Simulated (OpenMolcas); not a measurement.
# A workflow on AlH3 (SMILES [AlH3])

Wanted: a single-point energy (UHF/3-21G), then the energy (CASSCF(2,2)/3-21G), then a single-point energy (CASPT2(2,2)/3-21G), then a single-point energy (SC-NEVPT2(2,2)/3-21G), then the energy (MRCI(2,2)/3-21G) of AlH3. 

The calculation is run with OpenMolcas 26.06.

## (1) Starting point

The species is AlH3 (4 atoms), meant as a singlet with charge 0. SMILES: `[AlH3]`. The Al1–H3 distance was set to 2.775 Å, away from the relaxed value. At this shape a bond of the SMILES string is far longer than usual.

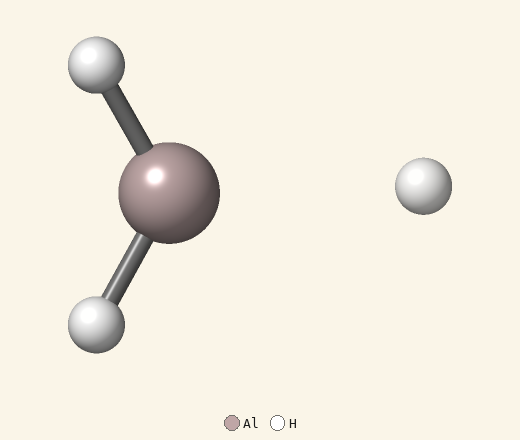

The structure, seen from a chosen angle (aluminium light grey, hydrogen white).

## (2) A single-point energy at UHF/3-21G (run 1)

Contents of step1.input:

```
* AlH3 Hartree-Fock
&gateway
baslib
$CurrDir
basisset
Al.3-21G....
Al1 1.029594 0.598112 -0.087752 angstrom
End of Basis
basisset
H.3-21G....
H2 1.649094 1.283812 1.200948 angstrom
H3 -1.340800 -0.832000 0.105100 angstrom
H4 1.765294 0.728612 -1.486552 angstrom
End of Basis
&seward
&scf
uhf
scramble
0.25
prorbitals
1 1
```

The basis set 3-21G is read from a file made from the Basis Set Exchange's data (not shown).

Run with:

```sh
$ export MOLCAS_MEM=1860
$ pymolcas step1.input > step1.log
```

What it wrote, cut to the lines that bear on the results:

```text
--- Start Module: gateway ---
[...]
--- Stop Module: gateway /rc=_RC_ALL_IS_WELL_ ---
--- Start Module: seward ---
[...]
      Basis functions           19
--- Stop Module: seward /rc=_RC_ALL_IS_WELL_ ---
--- Start Module: scf ---
[...]
       Convergence after  27 Iterations
[...]
::    Total SCF energy                               -242.1947889612
[...]
      Total spin, S                                     0.4685763582
[...]
      Total electronic charge=   16.000000
      Total            charge=   -0.000000
[...]
      Dipole Moment (debye):
      Origin of the operator (angstrom)=    0.9955    0.5775   -0.0850
                   X=  1.5611E-01               Y=  9.5369E-02               Z= -1.2757E-02           Total=  1.8338E-01
      Quadrupole Moment (debye*angstrom):
[...]
--- Stop Module: scf /rc=_RC_ALL_IS_WELL_ ---
[...]
```

It took 2.1 s on 1 thread of Arm Neoverse V1, shared host; peak memory 0.37 GiB.

## (3) The energy at CASSCF(2,2)/3-21G (run 2)

Contents of step2.inp:

```
>>> EXPORT MOLCAS_PRINT=2

&GATEWAY
  BASLIB = $CurrDir
  BASISSET
  Al.3-21G....
  Al1 1.029594 0.598112 -0.087752 angstrom
  End of Basis
  BASISSET
  H.3-21G....
  H2 1.649094 1.283812 1.200948 angstrom
  H3 -1.340800 -0.832000 0.105100 angstrom
  H4 1.765294 0.728612 -1.486552 angstrom
  End of Basis

&SEWARD

&RASSCF
  FILEORB = $CurrDir/step1.UnaOrb
  SPIN = 1
  NACTEL = 2 0 0
  INACTIVE = 7
  RAS2 = 2
  ORBLISTING = Nothing
  ORBAPPEAR = Compact
```

The basis set 3-21G is read from a file made from the Basis Set Exchange's data (not shown).

Run with:

```sh
$ export MOLCAS_MEM=1860
$ pymolcas step2.inp > step2.log
```

What it wrote, cut to the lines that bear on the results:

```text
--- Start Module: gateway ---
[...]
--- Stop Module: gateway /rc=_RC_ALL_IS_WELL_ ---
--- Start Module: seward ---
[...]
      Basis functions           19
--- Stop Module: seward /rc=_RC_ALL_IS_WELL_ ---
--- Start Module: rasscf ---
[...]
      Number of active orbitals                  2
[...]
      Spin quantum number                      0.0
[...]
      Active orbitals                            2
[...]
      Number of CSFs                             3
[...]
      Number of root(s) required                 1
[...]
      Convergence after  9 iterations
[...]
      printout of CI-coefficients larger than  0.05 for root  1
      energy=    -242.217812
      conf/sym  11     Coeff  Weight
             1  20  -0.94046 0.88447
             3  02   0.33990 0.11553
      Natural orbitals and occupation numbers for root  1
      sym 1:   1.768934   0.231066
      ************************************************************************************************************************
      *                                                    Final results                                                     *
[...]
::    RASSCF root number  1 Total energy:   -242.21781217
[...]
      Total electronic charge=   16.000000
      Total            charge=   -0.000000
[...]
      Dipole Moment (debye):
      Origin of the operator (angstrom)=    0.9955    0.5775   -0.0850
                   X=  5.4443E-01               Y=  3.3009E-01               Z= -4.4424E-02           Total=  6.3823E-01
      Quadrupole Moment (debye*angstrom):
[...]
--- Stop Module: rasscf /rc=_RC_ALL_IS_WELL_ ---
[...]
```

It took 1.7 s on 1 thread of Arm Neoverse V1, shared host; peak memory 0.37 GiB.

## (4) A single-point energy at CASPT2(2,2)/3-21G (run 3)

Contents of step3.input:

```
* AlH3 CASPT2
&GATEWAY
BasLib
$CurrDir
BasisSet
Al.3-21G....
Al1 1.029594 0.598112 -0.087752 angstrom
End of Basis
BasisSet
H.3-21G....
H2 1.649094 1.283812 1.200948 angstrom
H3 -1.340800 -0.832000 0.105100 angstrom
H4 1.765294 0.728612 -1.486552 angstrom
End of Basis
&SEWARD
&RASSCF
FileOrb
$CurrDir/step2.RasOrb
Spin
1
Nactel
2 0 0
Inactive
7
Ras2
2
OrbListing
Nothing
OrbAppear
Compact
&CASPT2
Imaginary
0.1
Frozen
5
```

The basis set 3-21G is read from a file made from the Basis Set Exchange's data (not shown).

Run with:

```sh
$ export MOLCAS_MEM=1860
$ pymolcas step3.input > step3.log
```

What it wrote, cut to the lines that bear on the results:

```text
--- Start Module: gateway ---
[...]
--- Stop Module: gateway /rc=_RC_ALL_IS_WELL_ ---
[...]
      Basis functions           19
[...]
--- Start Module: rasscf ---
[...]
      Number of active orbitals                  2
[...]
      Spin quantum number                      0.0
[...]
      Active orbitals                            2
[...]
      Number of CSFs                             3
[...]
      Number of root(s) required                 1
[...]
      Convergence after  4 iterations
[...]
      printout of CI-coefficients larger than  0.05 for root  1
      energy=    -242.217812
      conf/sym  11     Coeff  Weight
             1  20  -0.94046 0.88447
             3  02   0.33990 0.11553
      Natural orbitals and occupation numbers for root  1
      sym 1:   1.768934   0.231066
      ************************************************************************************************************************
      *                                                    Final results                                                     *
[...]
::    RASSCF root number  1 Total energy:   -242.21781217
[...]
      Total electronic charge=   16.000000
      Total            charge=   -0.000000
[...]
      Dipole Moment (debye):
      Origin of the operator (angstrom)=    0.9955    0.5775   -0.0850
                   X=  5.4444E-01               Y=  3.3011E-01               Z= -4.4428E-02           Total=  6.3825E-01
      Quadrupole Moment (debye*angstrom):
[...]
--- Stop Module: rasscf /rc=_RC_ALL_IS_WELL_ ---
--- Start Module: caspt2 ---
[...]
 ###    WARNING: User changed nr of frozen orbitals.                         ###
 ###############################################################################
[...]
      E2 (Variational):          -0.0310289600
      Total energy:            -242.2488411321
[...]
      Reference weight:           0.98285
[...]
::    CASPT2 Root  1     Total energy:   -242.24884113
[...]
--- Stop Module: caspt2 /rc=_RC_ALL_IS_WELL_ ---
[...]
```

Run time: 1.7 s. Hardware: 1 thread of Arm Neoverse V1, shared host; peak memory 0.37 GiB.

## (5) The energy at SC-NEVPT2(2,2)/3-21G (run 4)

Contents of step4.input:

```
* AlH3 NEVPT2
&GATEWAY
BASLIB
$CurrDir
BASISSET
Al.3-21G....
Al1 1.029594 0.598112 -0.087752 angstrom
End of Basis
BASISSET
H.3-21G....
H2 1.649094 1.283812 1.200948 angstrom
H3 -1.340800 -0.832000 0.105100 angstrom
H4 1.765294 0.728612 -1.486552 angstrom
End of Basis
&SEWARD
&RASSCF
FILEORB
$CurrDir/step2.RasOrb
SPIN
1
NACTEL
2 0 0
INACTIVE
7
RAS2
2
ORBLISTING
Nothing
ORBAPPEAR
Compact
&CASPT2
SC-NEVPT2
FROZEN
5
```

The basis set 3-21G is read from a file made from the Basis Set Exchange's data (not shown).

Run with:

```sh
$ export MOLCAS_MEM=1860
$ pymolcas step4.input > step4.log
```

What it wrote, cut to the lines that bear on the results:

```text
--- Start Module: gateway ---
[...]
--- Stop Module: gateway /rc=_RC_ALL_IS_WELL_ ---
[...]
      Basis functions           19
[...]
--- Start Module: rasscf ---
[...]
      Number of active orbitals                  2
[...]
      Spin quantum number                      0.0
[...]
      Active orbitals                            2
[...]
      Number of CSFs                             3
[...]
      Number of root(s) required                 1
[...]
      Convergence after  4 iterations
[...]
      printout of CI-coefficients larger than  0.05 for root  1
      energy=    -242.217812
      conf/sym  11     Coeff  Weight
             1  20  -0.94046 0.88447
             3  02   0.33990 0.11553
      Natural orbitals and occupation numbers for root  1
      sym 1:   1.768934   0.231066
      ************************************************************************************************************************
      *                                                    Final results                                                     *
[...]
::    RASSCF root number  1 Total energy:   -242.21781217
[...]
      Total electronic charge=   16.000000
      Total            charge=   -0.000000
[...]
      Dipole Moment (debye):
      Origin of the operator (angstrom)=    0.9955    0.5775   -0.0850
                   X=  5.4444E-01               Y=  3.3011E-01               Z= -4.4428E-02           Total=  6.3825E-01
      Quadrupole Moment (debye*angstrom):
[...]
--- Stop Module: rasscf /rc=_RC_ALL_IS_WELL_ ---
--- Start Module: caspt2 ---
[...]
 ###    WARNING: User changed nr of frozen orbitals.                         ###
 ###############################################################################
[...]
      E2 (Variational):          -0.0305058307
[...]
      E2 (Variational):          -0.0305035349
      Total energy:            -242.2483157070
[...]
      Reference weight:           0.98342
[...]
::    SC-NEVPT2 Root  1     Total energy:   -242.24831571
[...]
--- Stop Module: caspt2 /rc=_RC_ALL_IS_WELL_ ---
[...]
```

It took 1.7 s on 1 thread of Arm Neoverse V1, shared host; peak memory 0.37 GiB.

## (6) A single-point energy at MRCI(2,2)/3-21G (run 5)

Contents of step5.input:

```
&GATEWAY
 BasLib=$CurrDir
 BasisSet
 Al.3-21G....
 Al1 1.029594 0.598112 -0.087752 angstrom
 End of Basis
 BasisSet
 H.3-21G....
 H2 1.649094 1.283812 1.200948 angstrom
 H3 -1.340800 -0.832000 0.105100 angstrom
 H4 1.765294 0.728612 -1.486552 angstrom
 End of Basis

&SEWARD

&RASSCF
 FileOrb=$CurrDir/step2.RasOrb
 Spin=1
 Nactel=2 0 0
 Inactive=7
 Ras2=2
 OrbListing=Nothing
 OrbAppear=Compact

&MOTRA
 LumOrb
 Frozen=5

&GUGA
 Electrons=6
 Spin=1
 Inactive=2
 Active=2
 CIAll=1

&MRCI
 SDCI
```

The basis set 3-21G is read from a file made from the Basis Set Exchange's data (not shown).

Run with:

```sh
$ export MOLCAS_MEM=1860
$ pymolcas step5.input > step5.log
```

What it wrote, cut to the lines that bear on the results:

```text
--- Start Module: gateway ---
[...]
--- Stop Module: gateway /rc=_RC_ALL_IS_WELL_ ---
[...]
      Basis functions           19
[...]
      Number of active orbitals                  2
[...]
      Spin quantum number                      0.0
[...]
      Active orbitals                            2
[...]
      Number of CSFs                             3
[...]
      Number of root(s) required                 1
[...]
      Convergence after  4 iterations
[...]
      printout of CI-coefficients larger than  0.05 for root  1
      energy=    -242.217812
      conf/sym  11     Coeff  Weight
             1  20  -0.94046 0.88447
             3  02   0.33990 0.11553
      Natural orbitals and occupation numbers for root  1
      sym 1:   1.768934   0.231066
      ************************************************************************************************************************
      *                                                    Final results                                                     *
[...]
::    RASSCF root number  1 Total energy:   -242.21781217
[...]
      Dipole Moment (debye):
      Origin of the operator (angstrom)=    0.9955    0.5775   -0.0850
                   X=  5.4444E-01               Y=  3.3011E-01               Z= -4.4428E-02           Total=  6.3825E-01
      Quadrupole Moment (debye*angstrom):
[...]
      *** WARNING: Default frozen orbitals is overwritten by user input.
      *** Default values:   2
[...]
--- Start Module: guga ---
[...]
--- Stop Module: guga /rc=_RC_ALL_IS_WELL_ ---
--- Start Module: mrci ---
[...]
       (But an ACPF correction will be computed)
       USE THE DEFAULT ACPF G-VALUE GFAC=  0.33333333333333331
[...]
                      CI ENERGY:  -242.26161021
[...]
                ACPF CORRECTION:    -0.00112135
[...]
      Total electronic charge=   16.000000
      Total            charge=   -0.000000
[...]
     ACPF CORRECTION:     -0.00112135
[...]
  CI State   1     Total energy:   -242.26161021     QDav:     -0.00170384     QACPF:     -0.00112135
[...]
--- Stop Module: mrci /rc=_RC_ALL_IS_WELL_ ---
[...]
```

Wall time 1.8 s (1 thread of Arm Neoverse V1, shared host); peak memory 0.37 GiB.

## (7) Results

```
                                                   quantity          value
                             run 1, UHF/3-21G: total energy  -242.19479 Eh
                            run 1, UHF/3-21G: dipole moment         0.18 D
                              run 1, UHF/3-21G: HOMO energy       -8.07 eV
                              run 1, UHF/3-21G: LUMO energy        0.43 eV
                            run 1, UHF/3-21G: HOMO–LUMO gap        8.50 eV
                                     run 1, UHF/3-21G: ⟨S²⟩          0.688
                     run 2, CASSCF(2,2)/3-21G: total energy  -242.21781 Eh
   run 2, CASSCF(2,2)/3-21G: dipole moment (CASSCF density)         0.64 D
                     run 3, CASPT2(2,2)/3-21G: total energy  -242.24884 Eh
   run 3, CASPT2(2,2)/3-21G: dipole moment (CASSCF density)         0.64 D
                  run 4, SC-NEVPT2(2,2)/3-21G: total energy  -242.24832 Eh
run 4, SC-NEVPT2(2,2)/3-21G: dipole moment (CASSCF density)         0.64 D
                       run 5, MRCI(2,2)/3-21G: total energy  -242.26161 Eh
     run 5, MRCI(2,2)/3-21G: dipole moment (CASSCF density)         0.64 D
```

**Reading.** ⟨S²⟩ (run 1, UHF/3-21G) is 0.69 where a pure singlet has 0.00: the reference is spin-contaminated. Mulliken charges (run 5, MRCI(2,2)/3-21G) of the CASSCF density run from -0.25 on H2 to +0.55 on Al1; they depend strongly on the basis.
